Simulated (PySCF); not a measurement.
# C₂H₇OPSi: geometry relaxation

C₂H₇OPSi, multiplicity 3, SMILES CO[C]P[SiH3], computed with PBE0-D3(BJ)/def2-SVP geometry optimisation, gas phase (PySCF 2.14.0).

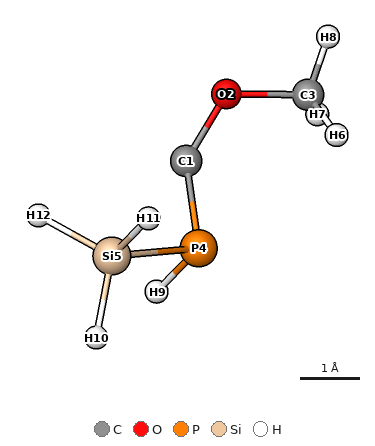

**Figure 1.** The starting structure (ball-and-stick view, seen at a tilt; atoms are numbered from 1 in the order of the input).

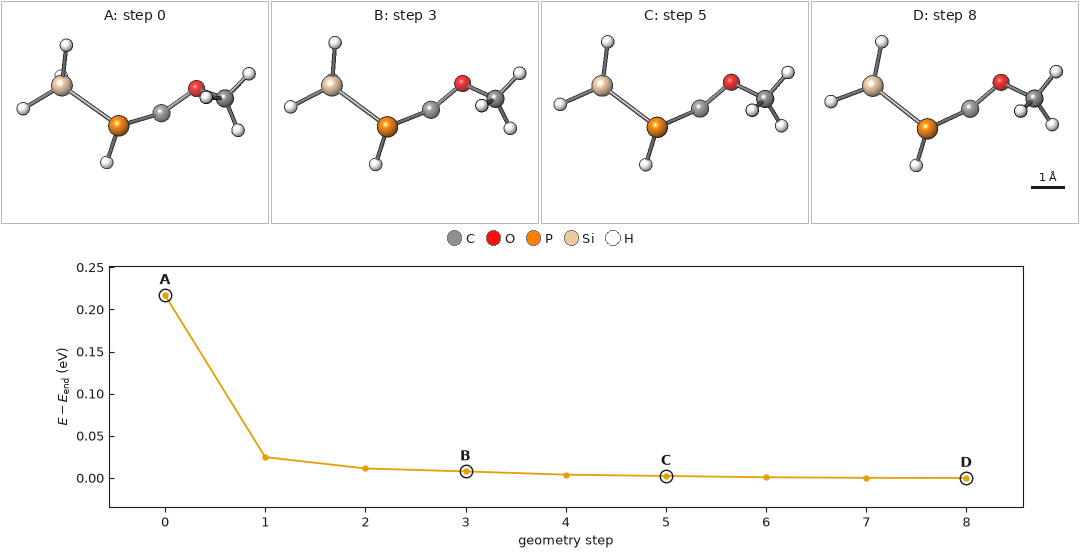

**Figure 2.** Frames of the relaxation (ball-and-stick view, seen at a tilt) above the curves, on which the letters mark them (steps are counted from 0).

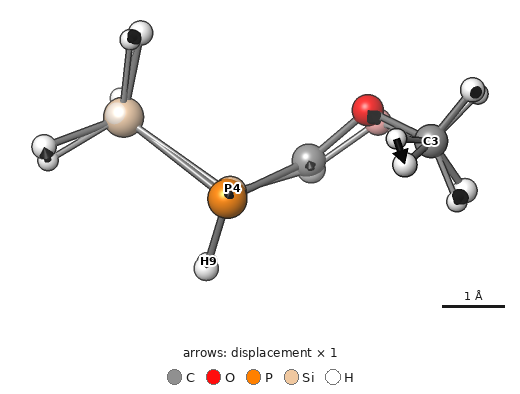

**Figure 3.** Start (faint) and end (solid) with the displacements as black arrows, at true length (ball-and-stick view, seen at a tilt). The two geometries are laid on each other by the best rigid fit. H6 moves most after the best rigid fit: 0.45 Å. Largest moves by element: H 0.45 Å, O 0.36 Å, C 0.17 Å, P 0.15 Å, Si 0.06 Å. Among the contacts that change: C1–P4 1.727 → 1.802 Å, Si5–H10 1.451 → 1.497 Å, P4–Si5 2.240 → 2.277 Å, P4–H9 1.390 → 1.426 Å. Among the angles that change: C1–P4–Si5 108.8° → 99.0°, O2–C1–P4 131.3° → 126.6°, H7–C3–H8 113.2° → 109.8°. After 8 geometry steps the energy has fallen by 0.217 eV. Largest force component: 2.1 eV/Å at the start, 0.021 eV/Å at the end. (Atoms are counted from 1 in the order of the input.)

These pictures come from the run below.

Input file
```
{"job": {"xc": "PBE0", "basis": "def2-SVP", "d3": "d3bj", "grid": 1, "kind": "geom", "shake": 0.01}, "charge": 0, "multiplicity": 3}
C     -0.550447    -0.594607     0.631564
O     -1.604666     0.232841     0.760125
C     -2.562892     0.314525    -0.306212
P      0.687429    -0.683422    -0.568783
Si     2.550023     0.256661     0.245863
H     -2.037577     0.622154    -1.222041
H     -3.015346    -0.653587    -0.457367
H     -3.266215     1.066951    -0.012129
H      1.036877    -1.998299    -0.283071
H      3.688225    -0.351042    -0.418600
H      2.439472     1.681926    -0.062348
H      2.673608     0.078314     1.710000
```

The first line tells a small driver script what to run in PySCF; the rest is the geometry in Å.

Command:
```bash
OMP_NUM_THREADS=1 python <driver script> task.json out
```

What the program printed
```
step   0  E = -785.60723159  max force = 0.041635
step   1  E = -785.61429201  max force = 0.005248
step   2  E = -785.61478780  max force = 0.001740
step   3  E = -785.61491622  max force = 0.001511
step   4  E = -785.61505772  max force = 0.001066
step   5  E = -785.61511465  max force = 0.000805
step   6  E = -785.61517150  max force = 0.000940
step   7  E = -785.61519522  max force = 0.000835
step   8  E = -785.61520209  max force = 0.000416
optimisation converged
```

Trajectory as extended XYZ (Å, eV, eV/Å), 9 frames, from step=0 to step=8
```
12
Properties=species:S:1:pos:R:3:forces:R:3 step=0 energy=-21377.46164
C    -0.5504   -0.5946    0.6316   -2.1410   1.0812   1.1146
O    -1.6047    0.2328    0.7601    0.9680  -0.6586  -0.2106
C    -2.5629    0.3145   -0.3062    1.6338  -0.1345   0.2095
P     0.6874   -0.6834   -0.5688    0.1715   0.1439  -1.3593
Si    2.5500    0.2567    0.2459   -0.4633   0.0833   0.6781
H    -2.0376    0.6221   -1.2220   -0.0875   0.0358  -0.1720
H    -3.0154   -0.6536   -0.4574   -0.5047  -0.5840  -0.1377
H    -3.2662    1.0670   -0.0121   -0.7424   0.5386   0.2057
H     1.0369   -1.9983   -0.2831    0.3340  -0.7762  -0.0140
H     3.6882   -0.3510   -0.4186    0.6651  -0.3015  -0.4573
H     2.4395    1.6819   -0.0624    0.0896   0.5931  -0.1225
H     2.6736    0.0783    1.7100    0.0769  -0.0212   0.2656
12
Properties=species:S:1:pos:R:3:forces:R:3 step=1 energy=-21377.65376
C    -0.5431   -0.5849    0.6038    0.1488  -0.2312   0.0528
O    -1.4921    0.3118    0.6582   -0.2699   0.2352   0.0112
C    -2.4717    0.3179   -0.3698   -0.2193   0.0296  -0.0348
P     0.7274   -0.7435   -0.6456    0.0883  -0.1638  -0.0327
Si    2.5148    0.2425    0.3578    0.1273  -0.0189  -0.0994
H    -2.0103    0.5908   -1.3333    0.0257   0.0004  -0.0054
H    -2.9548   -0.6694   -0.4709    0.0740   0.0442   0.0626
H    -3.2257    1.0697   -0.0953    0.0697  -0.0442  -0.0171
H     1.1035   -2.0978   -0.3652   -0.0125   0.1792  -0.0035
H     3.7256   -0.3052   -0.3300    0.0595   0.0157   0.0424
H     2.4478    1.7107    0.0886   -0.0570  -0.0143   0.0351
H     2.6124    0.0078    1.8291   -0.0346  -0.0318  -0.0113
12
Properties=species:S:1:pos:R:3:forces:R:3 step=2 energy=-21377.66725
C    -0.5279   -0.5151    0.5525   -0.0542   0.0209   0.0636
O    -1.4864    0.3836    0.5876    0.0566   0.0139   0.0306
C    -2.5305    0.3009   -0.3724   -0.0138  -0.0509  -0.0370
P     0.7680   -0.6894   -0.6765    0.0037  -0.0071  -0.0895
Si    2.5682    0.2255    0.3752    0.0446   0.0219  -0.0368
H    -2.1301    0.4779   -1.3848   -0.0034  -0.0018  -0.0027
H    -3.0089   -0.6909   -0.3402   -0.0049   0.0134   0.0015
H    -3.2647    1.0769   -0.1219    0.0200   0.0027   0.0000
H     1.1161   -2.0439   -0.4010   -0.0122  -0.0002   0.0257
H     3.7963   -0.3147   -0.2901   -0.0031   0.0099   0.0194
H     2.5168    1.7022    0.1601   -0.0222   0.0027   0.0227
H     2.6170   -0.0623    1.8390   -0.0112  -0.0254   0.0024
12
Properties=species:S:1:pos:R:3:forces:R:3 step=3 energy=-21377.67075
C    -0.5188   -0.4889    0.5426   -0.0200   0.0415   0.0428
O    -1.4748    0.4131    0.5647    0.0387  -0.0184   0.0164
C    -2.5364    0.2913   -0.3730    0.0133  -0.0094  -0.0165
P     0.7739   -0.6727   -0.6917    0.0072  -0.0008  -0.0777
Si    2.5753    0.2229    0.3772   -0.0009   0.0195   0.0048
H    -2.1530    0.4136   -1.4000    0.0011  -0.0053   0.0032
H    -3.0236   -0.6916   -0.2811   -0.0122  -0.0038   0.0013
H    -3.2562    1.0875   -0.1481   -0.0108   0.0127  -0.0057
H     1.1126   -2.0277   -0.4128   -0.0043  -0.0320   0.0195
H     3.8123   -0.2991   -0.2845   -0.0041   0.0106   0.0009
H     2.5145    1.7041    0.2000   -0.0084   0.0022   0.0128
H     2.6081   -0.1019    1.8341    0.0004  -0.0169  -0.0019
12
Properties=species:S:1:pos:R:3:forces:R:3 step=4 energy=-21377.67460
C    -0.5000   -0.4569    0.5321    0.0125   0.0548  -0.0143
O    -1.4488    0.4532    0.5326   -0.0200  -0.0426   0.0005
C    -2.5346    0.2826   -0.3719    0.0472   0.0246   0.0060
P     0.7807   -0.6666   -0.7168    0.0200  -0.0096  -0.0225
Si    2.5724    0.2217    0.3777   -0.0492  -0.0061   0.0424
H    -2.1693    0.3088   -1.4124   -0.0009  -0.0072   0.0022
H    -3.0445   -0.6751   -0.1878   -0.0146  -0.0118   0.0021
H    -3.2282    1.1148   -0.2017   -0.0130   0.0097   0.0016
H     1.1111   -2.0218   -0.4247   -0.0064  -0.0233   0.0107
H     3.8278   -0.2500   -0.2847    0.0048   0.0143  -0.0206
H     2.4757    1.7071    0.2656    0.0039   0.0006  -0.0029
H     2.5917   -0.1671    1.8194    0.0159  -0.0035  -0.0052
12
Properties=species:S:1:pos:R:3:forces:R:3 step=5 energy=-21377.67615
C    -0.4905   -0.4471    0.5300    0.0209   0.0356  -0.0379
O    -1.4355    0.4667    0.5202   -0.0294  -0.0385  -0.0013
C    -2.5284    0.2817   -0.3728    0.0338   0.0308   0.0150
P     0.7831   -0.6768   -0.7255    0.0233  -0.0090   0.0143
Si    2.5644    0.2218    0.3779   -0.0414  -0.0181   0.0311
H    -2.1678    0.2616   -1.4150   -0.0010  -0.0053   0.0011
H    -3.0556   -0.6585   -0.1499   -0.0078  -0.0075   0.0011
H    -3.2057    1.1328   -0.2311   -0.0100   0.0022  -0.0018
H     1.1113   -2.0305   -0.4197   -0.0118  -0.0060   0.0077
H     3.8294   -0.2079   -0.2953    0.0039   0.0145  -0.0195
H     2.4354    1.7067    0.2987    0.0024   0.0010  -0.0057
H     2.5939   -0.1998    1.8100    0.0170   0.0004  -0.0040
12
Properties=species:S:1:pos:R:3:forces:R:3 step=6 energy=-21377.67769
C    -0.4827   -0.4441    0.5334    0.0139   0.0010  -0.0483
O    -1.4241    0.4729    0.5136   -0.0192  -0.0126   0.0020
C    -2.5181    0.2838   -0.3764    0.0044   0.0155   0.0123
P     0.7843   -0.7000   -0.7254    0.0147  -0.0028   0.0464
Si    2.5524    0.2225    0.3771   -0.0084  -0.0171   0.0010
H    -2.1555    0.2195   -1.4160   -0.0010  -0.0009  -0.0014
H    -3.0689   -0.6357   -0.1240    0.0026  -0.0006  -0.0008
H    -3.1763    1.1547   -0.2659    0.0004  -0.0049  -0.0011
H     1.1099   -2.0502   -0.3979   -0.0142   0.0111   0.0035
H     3.8236   -0.1413   -0.3238   -0.0007   0.0087  -0.0098
H     2.3716    1.7035    0.3360   -0.0037   0.0009  -0.0028
H     2.6178   -0.2351    1.7967    0.0113   0.0016  -0.0009
12
Properties=species:S:1:pos:R:3:forces:R:3 step=7 energy=-21377.67834
C    -0.4839   -0.4515    0.5422    0.0043  -0.0206  -0.0342
O    -1.4241    0.4665    0.5193    0.0001   0.0101   0.0048
C    -2.5105    0.2869   -0.3806   -0.0167  -0.0008   0.0022
P     0.7822   -0.7202   -0.7138    0.0017   0.0013   0.0429
Si    2.5457    0.2242    0.3747    0.0148  -0.0038  -0.0170
H    -2.1388    0.2143   -1.4165    0.0000   0.0021  -0.0012
H    -3.0747   -0.6255   -0.1309    0.0070   0.0025  -0.0013
H    -3.1605    1.1652   -0.2800    0.0042  -0.0059   0.0001
H     1.1068   -2.0669   -0.3718   -0.0094   0.0137   0.0011
H     3.8133   -0.0949   -0.3549   -0.0034   0.0009  -0.0006
H     2.3274    1.7006    0.3527   -0.0071   0.0000   0.0024
H     2.6509   -0.2482    1.7869    0.0045   0.0004   0.0008
12
Properties=species:S:1:pos:R:3:forces:R:3 step=8 energy=-21377.67853
C    -0.4903   -0.4629    0.5517   -0.0045  -0.0214  -0.0113
O    -1.4300    0.4555    0.5300    0.0116   0.0182   0.0043
C    -2.5067    0.2892   -0.3837   -0.0187  -0.0100  -0.0058
P     0.7787   -0.7331   -0.6987   -0.0059   0.0015   0.0184
Si    2.5443    0.2268    0.3711    0.0182   0.0074  -0.0171
H    -2.1242    0.2297   -1.4165    0.0006   0.0028   0.0001
H    -3.0742   -0.6261   -0.1524    0.0056   0.0019  -0.0004
H    -3.1572    1.1665   -0.2787    0.0034  -0.0031   0.0021
H     1.1041   -2.0772   -0.3497   -0.0016   0.0074   0.0004
H     3.8039   -0.0717   -0.3808   -0.0031  -0.0033   0.0031
H     2.3050    1.7001    0.3547   -0.0058  -0.0006   0.0052
H     2.6806   -0.2463    1.7804    0.0004  -0.0009   0.0010
```

Summary

```csv
quantity,value
outcome,converged
total energy,−785.615202 hartree
⟨S²⟩,2.009
dipole moment,1.47 D
point group,C1
hardware,"1 CPU thread, shared host"
wall time,2.7 min
peak memory,0.46 GiB
```

Hardware: one thread of Intel Xeon at 2.5 GHz. The machine was shared with other jobs.
